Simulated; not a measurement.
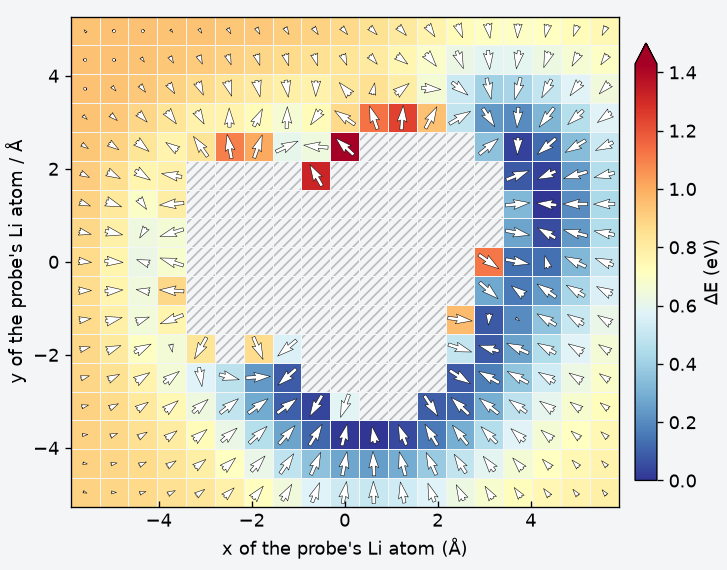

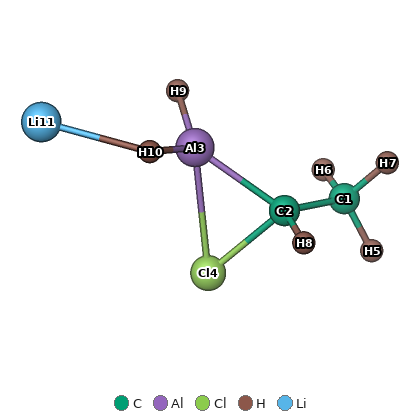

Energy landscape of C₂H₆AlCl (SMILES C[CH]([AlH2])Cl) with the probe Li+. The probe is moved over the molecule's main plane. The first coordinate is: x of the probe's Li atom; the second: y of the probe's Li atom. Nothing is relaxed (molecule and probe rigid). The grid has 19 × 17 points. At 78 points there is no value (left out of the scan, as a rule where atoms come close). Points are written as (first, second). Energies are in eV, from the lowest grid point. Energies and slopes of some neighbouring points disagree (a jump in structure or state, or too coarse a mesh). These are results of RKS PBE0-D4/def2-SVP, not measurements.

In the figure: one coloured cell a grid point, arrows along the force (downhill), their lengths compressed, one colour for all values above the top of the scale, hatched blanks where no value was computed. The second picture is the structure at the lowest point.

**What does the map say about the system?**

The lowest grid point is at (4.34 Å, 1.24 Å) [nearest 1 H at 2.03 Å]. The highest grid point, (0.00 Å, 2.48 Å) [nearest 1 Al at 2.03 Å], lies 1.43 eV above the lowest.

Time for the 245 points that were run: 22 min on 1 thread of Arm Neoverse V2 (shared host).
